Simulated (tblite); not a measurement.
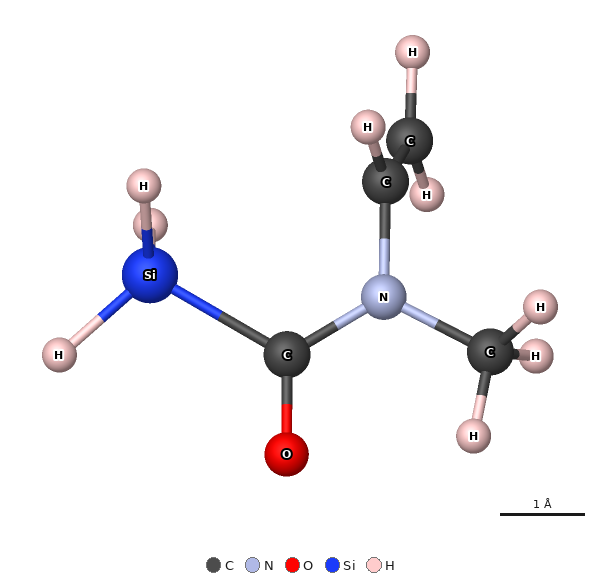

Fig. 1: The starting structure (ball-and-stick view, seen at a tilt). Bond lengths as drawn: C–C 1.32 Å, C–H 1.08 to 1.09 Å, C–N 1.36 to 1.45 Å, C–O 1.22 Å, C–Si 1.92 Å and H–Si 1.46 to 1.47 Å.

## Saddle-point search, with input and output: C4H9NOSi

C4H9NOSi, computed with GFN2-xTB saddle search (eigenvector following) and harmonic vibrations, gas phase (tblite 0.8.0).

### The program's output
```
step      E/eV     max force
  0    -594.21190   0.0232
  1    -594.21030   0.1197
  2    -594.21149   0.0388
  3    -594.21133   0.0240
  4    -594.21081   0.0745
  5    -594.21121   0.0139
  6    -594.21102   0.0117
  7    -594.21074   0.0301
  8    -594.21093   0.0081
  9    -594.21080   0.0147
 10    -594.21071   0.0095
 11    -594.21072   0.0022
lowest wavenumbers (cm-1): -124.8 86.0 105.0 137.4 147.4 172.2
```

### Trajectory as extended XYZ (Å, eV, eV/Å), 12 frames, from step=0 to step=11
```
16
Properties=species:S:1:pos:R:3:forces:R:3 step=0 energy=-594.21190
C     1.4979    1.3504   -0.5574    0.0040  -0.0020   0.0030
C     0.7595    0.7826    0.3786    0.0020   0.0050  -0.0010
N     0.2570   -0.5335    0.2715   -0.0060   0.0040  -0.0100
C     1.1862   -1.6172    0.5194   -0.0030   0.0050   0.0020
C    -1.0401   -0.7857   -0.0299   -0.0040   0.0140   0.0080
O    -1.4641   -1.9288   -0.1126   -0.0090  -0.0160   0.0080
Si   -2.1941    0.7122   -0.3506   -0.0020  -0.0040   0.0140
H     1.7328    0.8407   -1.4767    0.0200  -0.0080   0.0070
H     1.8895    2.3445   -0.4368    0.0100  -0.0080   0.0000
H     0.5248    1.2995    1.3042   -0.0200   0.0100  -0.0060
H     0.6076   -2.5399    0.5462    0.0050   0.0010  -0.0140
H     1.6886   -1.4675    1.4770    0.0030  -0.0110   0.0000
H     1.9355   -1.6815   -0.2721    0.0090   0.0110  -0.0060
H    -2.2267    1.5358    0.8619   -0.0030   0.0010  -0.0030
H    -3.5113    0.1816   -0.6725   -0.0020  -0.0010   0.0040
H    -1.6432    1.5068   -1.4503   -0.0040  -0.0020  -0.0060
16
Properties=species:S:1:pos:R:3:forces:R:3 step=1 energy=-594.21030
C     1.4704    1.3622   -0.5588   -0.0130  -0.0250   0.0140
C     0.7681    0.7756    0.3941    0.0130   0.0220  -0.0110
N     0.2596   -0.5379    0.2737    0.0100   0.0040   0.0040
C     1.1862   -1.6221    0.5279    0.0420  -0.0560   0.0120
C    -1.0366   -0.7865   -0.0335   -0.0020   0.0060   0.0040
O    -1.4640   -1.9283   -0.1188   -0.0020  -0.0030   0.0040
Si   -2.1835    0.7147   -0.3624   -0.0190   0.0280  -0.0010
H     1.6676    0.8706   -1.4979    0.0010   0.0090   0.0370
H     1.8721    2.3516   -0.4324    0.0040  -0.0050  -0.0020
H     0.5738    1.2694    1.3429    0.0000  -0.0120  -0.0420
H     0.6177   -2.5536    0.4677    0.0730   0.0920   0.0020
H     1.6250   -1.5195    1.5268   -0.0400  -0.0250  -0.1100
H     1.9883   -1.6305   -0.2181   -0.0790  -0.0040   0.0850
H    -2.1563    1.5902    0.8162   -0.0030  -0.0260  -0.0390
H    -3.5212    0.1889   -0.6089    0.0360   0.0170   0.0090
H    -1.6672    1.4552   -1.5186   -0.0200  -0.0240   0.0350
16
Properties=species:S:1:pos:R:3:forces:R:3 step=2 energy=-594.21149
C     1.4881    1.3552   -0.5544    0.0090   0.0020  -0.0010
C     0.7619    0.7803    0.3865   -0.0030  -0.0010   0.0000
N     0.2574   -0.5348    0.2738   -0.0060   0.0020  -0.0060
C     1.1865   -1.6190    0.5203   -0.0130   0.0180  -0.0040
C    -1.0395   -0.7859   -0.0290   -0.0020   0.0060   0.0060
O    -1.4646   -1.9286   -0.1121   -0.0050  -0.0070   0.0060
Si   -2.1903    0.7129   -0.3562    0.0020  -0.0070   0.0090
H     1.7098    0.8525   -1.4806    0.0190  -0.0100   0.0000
H     1.8841    2.3472   -0.4310    0.0070  -0.0040   0.0010
H     0.5409    1.2882    1.3201   -0.0180   0.0110   0.0000
H     0.6118   -2.5434    0.5245   -0.0160  -0.0230  -0.0130
H     1.6746   -1.4837    1.4865    0.0120   0.0000   0.0280
H     1.9471   -1.6677   -0.2603    0.0260   0.0100  -0.0270
H    -2.2018    1.5587    0.8406   -0.0020   0.0060   0.0060
H    -3.5144    0.1843   -0.6505   -0.0090  -0.0040   0.0030
H    -1.6518    1.4838   -1.4783    0.0000   0.0010  -0.0080
16
Properties=species:S:1:pos:R:3:forces:R:3 step=3 energy=-594.21133
C     1.4790    1.3581   -0.5582    0.0030  -0.0050   0.0030
C     0.7658    0.7781    0.3899    0.0000   0.0050  -0.0030
N     0.2586   -0.5360    0.2741    0.0000   0.0010  -0.0010
C     1.1864   -1.6202    0.5245    0.0080  -0.0090   0.0000
C    -1.0382   -0.7858   -0.0299   -0.0020   0.0020   0.0040
O    -1.4648   -1.9281   -0.1129   -0.0020  -0.0030   0.0050
Si   -2.1872    0.7139   -0.3588   -0.0020  -0.0010   0.0040
H     1.6865    0.8605   -1.4909    0.0130  -0.0040   0.0100
H     1.8792    2.3483   -0.4343    0.0040  -0.0030   0.0000
H     0.5598    1.2791    1.3312   -0.0100   0.0040  -0.0120
H     0.6156   -2.5483    0.4929    0.0150   0.0170  -0.0080
H     1.6476   -1.5037    1.5082   -0.0090  -0.0080  -0.0200
H     1.9695   -1.6464   -0.2369   -0.0110   0.0050   0.0140
H    -2.1838    1.5716    0.8300   -0.0010   0.0020   0.0000
H    -3.5162    0.1866   -0.6346   -0.0020  -0.0010   0.0040
H    -1.6579    1.4722   -1.4943   -0.0030  -0.0030  -0.0010
16
Properties=species:S:1:pos:R:3:forces:R:3 step=4 energy=-594.21081
C     1.4657    1.3633   -0.5616   -0.0040  -0.0110   0.0080
C     0.7706    0.7747    0.3947    0.0040   0.0100  -0.0060
N     0.2605   -0.5382    0.2740    0.0070   0.0010   0.0030
C     1.1860   -1.6228    0.5309    0.0270  -0.0320   0.0070
C    -1.0354   -0.7860   -0.0345   -0.0010   0.0010   0.0030
O    -1.4633   -1.9276   -0.1204    0.0000   0.0000   0.0030
Si   -2.1821    0.7154   -0.3631   -0.0110   0.0100   0.0000
H     1.6552    0.8738   -1.5027    0.0050   0.0010   0.0160
H     1.8696    2.3519   -0.4364    0.0030  -0.0020   0.0000
H     0.5844    1.2654    1.3459   -0.0030  -0.0030  -0.0190
H     0.6225   -2.5539    0.4510    0.0430   0.0520   0.0010
H     1.6086   -1.5321    1.5366   -0.0250  -0.0130  -0.0690
H     1.9990   -1.6198   -0.2010   -0.0490  -0.0020   0.0490
H    -2.1490    1.5934    0.8116   -0.0020  -0.0090  -0.0160
H    -3.5206    0.1912   -0.6022    0.0170   0.0070   0.0060
H    -1.6717    1.4515   -1.5228   -0.0090  -0.0110   0.0140
16
Properties=species:S:1:pos:R:3:forces:R:3 step=5 energy=-594.21121
C     1.4734    1.3608   -0.5579    0.0040  -0.0020   0.0010
C     0.7676    0.7766    0.3930   -0.0010   0.0010  -0.0020
N     0.2593   -0.5369    0.2746   -0.0020   0.0010  -0.0010
C     1.1862   -1.6215    0.5265   -0.0030   0.0040  -0.0030
C    -1.0371   -0.7859   -0.0318   -0.0010   0.0010   0.0030
O    -1.4640   -1.9280   -0.1164   -0.0020  -0.0010   0.0040
Si   -2.1849    0.7144   -0.3613   -0.0020   0.0010   0.0020
H     1.6736    0.8670   -1.4941    0.0120  -0.0050   0.0050
H     1.8750    2.3503   -0.4329    0.0040  -0.0020   0.0010
H     0.5695    1.2729    1.3384   -0.0100   0.0050  -0.0060
H     0.6189   -2.5499    0.4787   -0.0030  -0.0050  -0.0080
H     1.6346   -1.5145    1.5164    0.0010  -0.0020   0.0060
H     1.9784   -1.6378   -0.2244    0.0080   0.0060  -0.0070
H    -2.1674    1.5829    0.8196   -0.0010   0.0010  -0.0010
H    -3.5182    0.1887   -0.6193   -0.0010   0.0000   0.0040
H    -1.6648    1.4609   -1.5090   -0.0030  -0.0040   0.0010
16
Properties=species:S:1:pos:R:3:forces:R:3 step=6 energy=-594.21102
C     1.4649    1.3646   -0.5590    0.0020  -0.0040   0.0020
C     0.7707    0.7744    0.3967    0.0000   0.0030  -0.0020
N     0.2605   -0.5382    0.2749    0.0000   0.0010   0.0000
C     1.1859   -1.6233    0.5300    0.0040  -0.0040  -0.0010
C    -1.0353   -0.7859   -0.0342   -0.0010   0.0000   0.0020
O    -1.4631   -1.9275   -0.1205   -0.0010   0.0000   0.0030
Si   -2.1817    0.7153   -0.3647   -0.0030   0.0020   0.0010
H     1.6537    0.8764   -1.5006    0.0080  -0.0020   0.0070
H     1.8689    2.3530   -0.4326    0.0020  -0.0010   0.0000
H     0.5853    1.2637    1.3484   -0.0060   0.0020  -0.0080
H     0.6229   -2.5531    0.4551    0.0070   0.0080  -0.0050
H     1.6128   -1.5312    1.5316   -0.0050  -0.0030  -0.0100
H     1.9943   -1.6234   -0.2042   -0.0050   0.0030   0.0060
H    -2.1458    1.5973    0.8059   -0.0010  -0.0010  -0.0040
H    -3.5204    0.1917   -0.5991    0.0020   0.0010   0.0030
H    -1.6737    1.4464   -1.5277   -0.0030  -0.0040   0.0030
16
Properties=species:S:1:pos:R:3:forces:R:3 step=7 energy=-594.21074
C     1.4533    1.3704   -0.5584   -0.0040  -0.0090   0.0060
C     0.7746    0.7713    0.4031    0.0040   0.0070  -0.0040
N     0.2621   -0.5401    0.2758    0.0030   0.0020   0.0020
C     1.1855   -1.6260    0.5344    0.0110  -0.0130   0.0030
C    -1.0327   -0.7860   -0.0386    0.0000   0.0000   0.0010
O    -1.4613   -1.9271   -0.1284    0.0000   0.0010   0.0010
Si   -2.1770    0.7164   -0.3702   -0.0090   0.0100  -0.0020
H     1.6270    0.8905   -1.5074    0.0010   0.0020   0.0130
H     1.8600    2.3574   -0.4294    0.0010  -0.0010   0.0000
H     0.6061    1.2505    1.3634    0.0000  -0.0040  -0.0150
H     0.6277   -2.5568    0.4299    0.0170   0.0220   0.0010
H     1.5888   -1.5506    1.5478   -0.0100  -0.0050  -0.0280
H     2.0109   -1.6088   -0.1812   -0.0200  -0.0010   0.0190
H    -2.1139    1.6187    0.7845   -0.0020  -0.0090  -0.0140
H    -3.5235    0.1960   -0.5695    0.0150   0.0070   0.0040
H    -1.6874    1.4243   -1.5559   -0.0070  -0.0090   0.0140
16
Properties=species:S:1:pos:R:3:forces:R:3 step=8 energy=-594.21093
C     1.4600    1.3669   -0.5594    0.0020  -0.0030   0.0020
C     0.7725    0.7731    0.3990    0.0000   0.0020  -0.0020
N     0.2613   -0.5390    0.2752    0.0000   0.0010   0.0000
C     1.1857   -1.6244    0.5321    0.0030  -0.0030  -0.0010
C    -1.0341   -0.7859   -0.0359   -0.0010   0.0000   0.0020
O    -1.4624   -1.9272   -0.1235   -0.0010   0.0000   0.0020
Si   -2.1798    0.7158   -0.3667   -0.0020   0.0010   0.0010
H     1.6422    0.8820   -1.5039    0.0060  -0.0020   0.0050
H     1.8652    2.3547   -0.4322    0.0020  -0.0010   0.0000
H     0.5945    1.2583    1.3541   -0.0050   0.0020  -0.0050
H     0.6256   -2.5546    0.4424    0.0050   0.0050  -0.0030
H     1.6006   -1.5408    1.5394   -0.0030  -0.0020  -0.0070
H     2.0026   -1.6160   -0.1924   -0.0040   0.0020   0.0040
H    -2.1329    1.6057    0.7974   -0.0010  -0.0010  -0.0020
H    -3.5214    0.1936   -0.5869    0.0010   0.0010   0.0030
H    -1.6795    1.4377   -1.5386   -0.0020  -0.0030   0.0020
16
Properties=species:S:1:pos:R:3:forces:R:3 step=9 energy=-594.21080
C     1.4531    1.3701   -0.5598   -0.0010  -0.0040   0.0030
C     0.7751    0.7714    0.4022    0.0010   0.0030  -0.0020
N     0.2624   -0.5400    0.2756    0.0010   0.0010   0.0010
C     1.1854   -1.6260    0.5351    0.0050  -0.0060   0.0010
C    -1.0324   -0.7858   -0.0385    0.0000   0.0000   0.0010
O    -1.4612   -1.9268   -0.1281    0.0000   0.0000   0.0010
Si   -2.1771    0.7165   -0.3697   -0.0030   0.0030   0.0000
H     1.6259    0.8899   -1.5085    0.0030   0.0000   0.0060
H     1.8599    2.3571   -0.4314    0.0010  -0.0010   0.0000
H     0.6076    1.2507    1.3623   -0.0020   0.0000  -0.0060
H     0.6291   -2.5566    0.4255    0.0080   0.0100   0.0000
H     1.5841   -1.5536    1.5501   -0.0040  -0.0020  -0.0140
H     2.0137   -1.6061   -0.1764   -0.0090   0.0000   0.0080
H    -2.1148    1.6174    0.7855   -0.0010  -0.0030  -0.0050
H    -3.5228    0.1962   -0.5699    0.0040   0.0020   0.0020
H    -1.6878    1.4256   -1.5541   -0.0030  -0.0040   0.0040
16
Properties=species:S:1:pos:R:3:forces:R:3 step=10 energy=-594.21071
C     1.4463    1.3742   -0.5576   -0.0030  -0.0050   0.0030
C     0.7773    0.7694    0.4069    0.0030   0.0040  -0.0020
N     0.2632   -0.5411    0.2765    0.0000   0.0020   0.0010
C     1.1850   -1.6279    0.5373    0.0000   0.0010   0.0000
C    -1.0307   -0.7858   -0.0419    0.0000   0.0000   0.0000
O    -1.4597   -1.9266   -0.1344    0.0000   0.0010   0.0010
Si   -2.1744    0.7170   -0.3739   -0.0040   0.0050  -0.0010
H     1.6106    0.8996   -1.5108    0.0000   0.0020   0.0070
H     1.8546    2.3603   -0.4269    0.0000  -0.0010   0.0000
H     0.6195    1.2422    1.3721    0.0000  -0.0030  -0.0080
H     0.6298   -2.5579    0.4220    0.0000   0.0000  -0.0010
H     1.5789   -1.5588    1.5539    0.0000   0.0000   0.0000
H     2.0163   -1.6053   -0.1700    0.0010   0.0010  -0.0010
H    -2.0977    1.6288    0.7720   -0.0010  -0.0050  -0.0070
H    -3.5237    0.1986   -0.5551    0.0080   0.0030   0.0020
H    -1.6954    1.4132   -1.5702   -0.0040  -0.0050   0.0070
16
Properties=species:S:1:pos:R:3:forces:R:3 step=11 energy=-594.21072
C     1.4428    1.3767   -0.5558    0.0000   0.0000   0.0000
C     0.7787    0.7683    0.4097    0.0000   0.0000   0.0000
N     0.2638   -0.5416    0.2769    0.0000   0.0000   0.0000
C     1.1847   -1.6289    0.5383    0.0000  -0.0010   0.0000
C    -1.0297   -0.7856   -0.0437    0.0000   0.0000   0.0000
O    -1.4588   -1.9261   -0.1379    0.0000   0.0000   0.0000
Si   -2.1730    0.7172   -0.3764   -0.0010   0.0010   0.0000
H     1.6023    0.9055   -1.5113    0.0000   0.0000   0.0010
H     1.8519    2.3622   -0.4235    0.0000   0.0000   0.0000
H     0.6264    1.2371    1.3775    0.0000   0.0000  -0.0010
H     0.6310   -2.5589    0.4151    0.0010   0.0010   0.0000
H     1.5723   -1.5647    1.5577    0.0000   0.0000  -0.0010
H     2.0204   -1.6019   -0.1638   -0.0010   0.0000   0.0010
H    -2.0850    1.6379    0.7611    0.0000  -0.0010  -0.0010
H    -3.5247    0.2004   -0.5418    0.0020   0.0010   0.0000
H    -1.7032    1.4024   -1.5821   -0.0010  -0.0010   0.0010
```

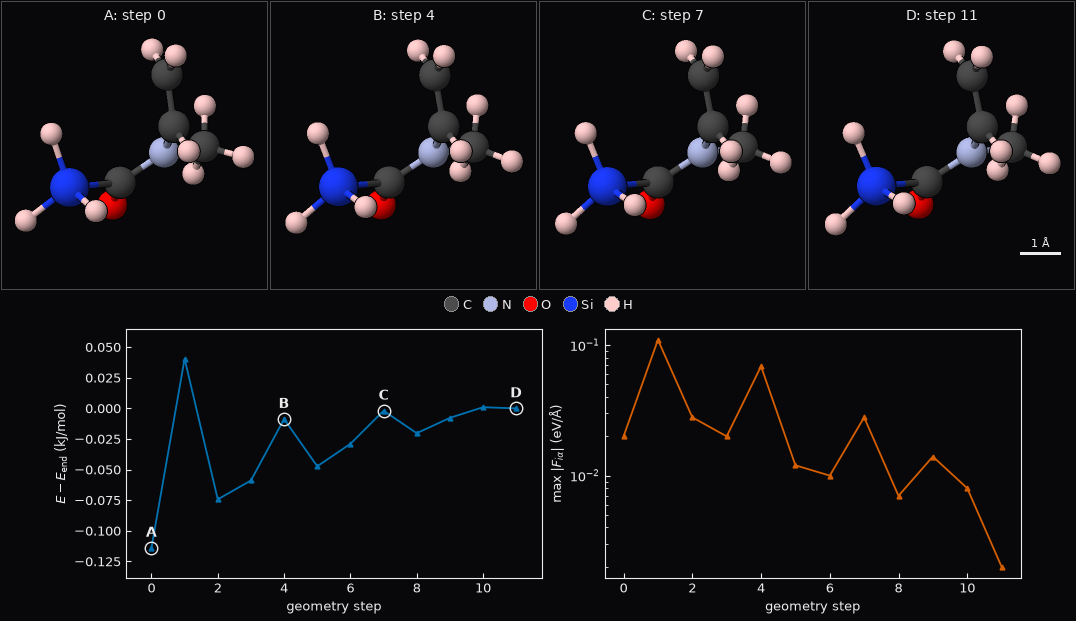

Fig. 2: Frames of the saddle-point search (ball-and-stick view, seen at a tilt) above the curves, on which the letters mark them (steps are counted from 0).

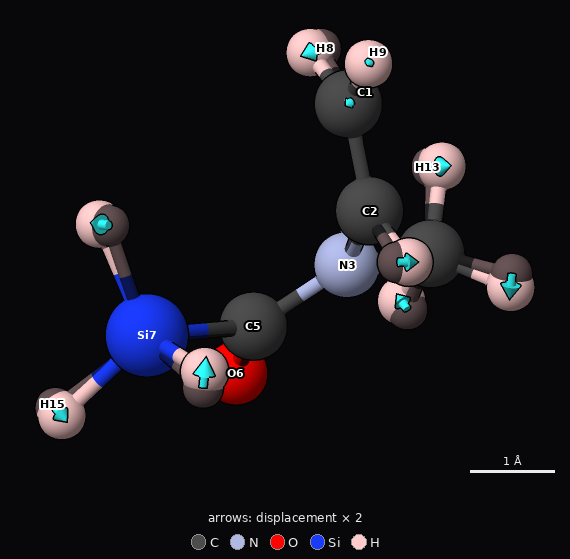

Fig. 3: Start (faint) and end (solid) with the displacements as teal arrows, magnified 2 times (ball-and-stick view, seen at a tilt). The two geometries are laid on each other by the best rigid fit. After 11 geometry steps the energy has risen by 0.11 kJ/mol. Largest force component: 0.02 eV/Å at the start, 0.002 eV/Å at the end. The largest move after the best rigid fit is that of H14, 0.20 Å. By element the largest moves are H 0.20 Å, C 0.06 Å, Si 0.03 Å, O 0.03 Å, N 0.01 Å. (Atoms are counted from 1 in the order of the input.)

The run was set up as follows.

### Input
```
{"job": {"xc": "GFN2-xTB", "basis": "xTB", "kind": "saddle"}, "charge": 0, "multiplicity": 1}
C      1.497924     1.350373    -0.557383
C      0.759454     0.782616     0.378633
N      0.257015    -0.533468     0.271456
C      1.186239    -1.617176     0.519411
C     -1.040084    -0.785745    -0.029910
O     -1.464073    -1.928801    -0.112613
Si    -2.194059     0.712209    -0.350558
H      1.732829     0.840720    -1.476685
H      1.889501     2.344519    -0.436802
H      0.524766     1.299483     1.304166
H      0.607586    -2.539885     0.546204
H      1.688584    -1.467506     1.477011
H      1.935517    -1.681518    -0.272068
H     -2.226726     1.535817     0.861891
H     -3.511272     0.181589    -0.672467
H     -1.643201     1.506772    -1.450285
```

The first line tells a small driver script what to run in tblite; the rest is the geometry in Å.

Run as:
```bash
OMP_NUM_THREADS=1 python <driver script> task.json out
```

### Results in brief

| quantity | value |
| --- | --- |
| outcome | converged |
| total energy | −594.2107 eV |
| point group | C1 |
| hardware | 1 CPU thread, shared host |
| wall time | 4 s |
| peak memory | 0.2 GiB |

Hardware: one thread of AMD EPYC 7R13. The machine was shared with other jobs.
